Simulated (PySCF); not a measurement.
## Electronic structure of InF in real space

```yaml
atoms:
  - { symbol: In, position_ang: [0.0000, 0.0000, -0.2825] }
  - { symbol: F, position_ang: [0.0000, 0.0000, 1.7085] }
```

Computed with PBE0/x2c-SVPall, spin-free X2C-1e, Gaussian nucleus, at a bond length of 1.991 Å in PySCF.

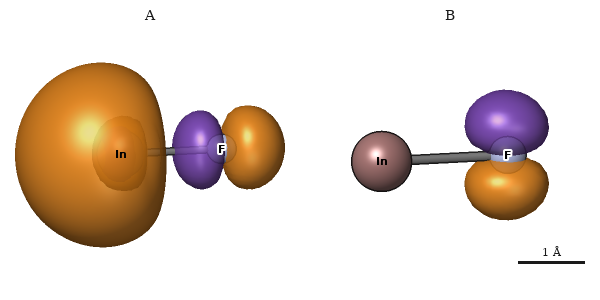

Figure 1. Two frontier orbitals, each drawn at the value that holds 80 % of its norm (orange and purple are the two phases), in no order; of a degenerate pair one member is drawn.

Q: Name the orbitals and rank them from lowest to highest energy.

A: Orbital B: π, occupied, −9.15 eV; mainly on F (95 %).
Orbital A: σ, occupied, −7.37 eV; mainly on In (70 %).

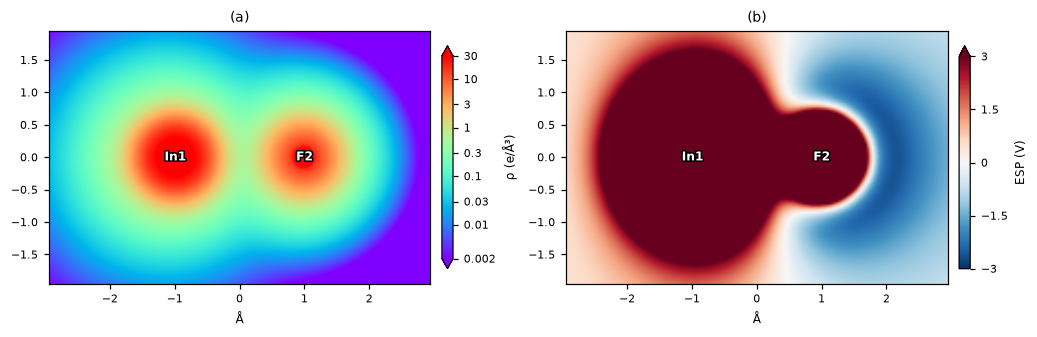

Figure 2. (a) total electron density; (b) molecular electrostatic potential on a plane that holds the molecular axis.

Q: What do the fields say about this system?

A: The plane passes through In and F nuclei.
In–F (1.99 Å): the density is about 0.66 e/Å³ at the midpoint.
In this plane, outside the dense part of the molecule, the potential is most negative (−2.6 V) near F2.

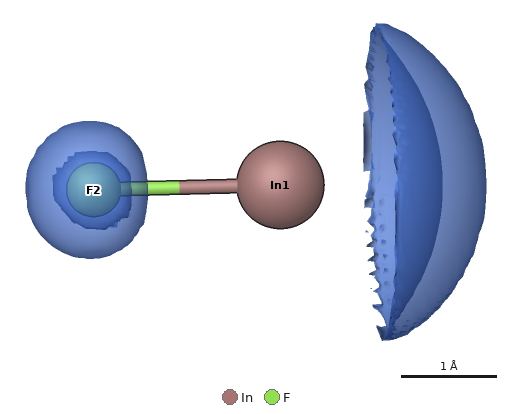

Figure 3. Isosurface of the electron localisation function at 0.8 (blue), seen from one side. Core shells and regions of very low density are left out.

Q: Where are the electrons localised?

A: The ELF exceeds this value in one lobe on In, pointing away from the bonds (lone pairs) and one region wrapped around F (its valence shell). Along the contacts the grid gives the following. In–F (1.99 Å): the ELF peaks at about 0.85 in the valence shell of F, 0.5 Å from its nucleus, and drops to about 0.10 between the two atoms.

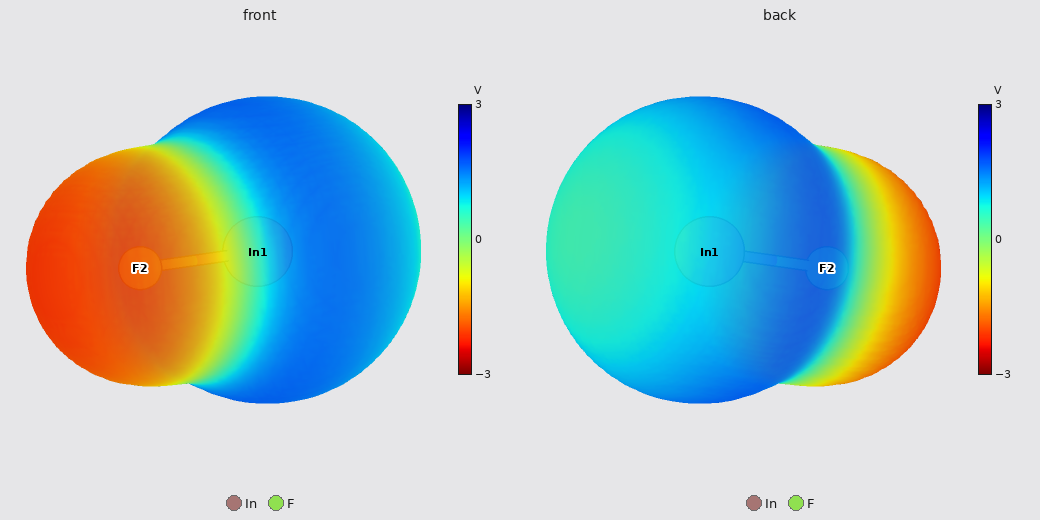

Figure 4. The molecular electrostatic potential painted on the density surface at 0.002 e/bohr³, seen from the front and from behind; red is negative and blue positive.

Q: Which sites attract a positive test charge, and which a negative one?

A: A positive charge is drawn to the negative regions and a negative charge to the positive ones. The most negative region (about −2.1 V) lies over F2, the most positive (about +1.6 V) over In1.
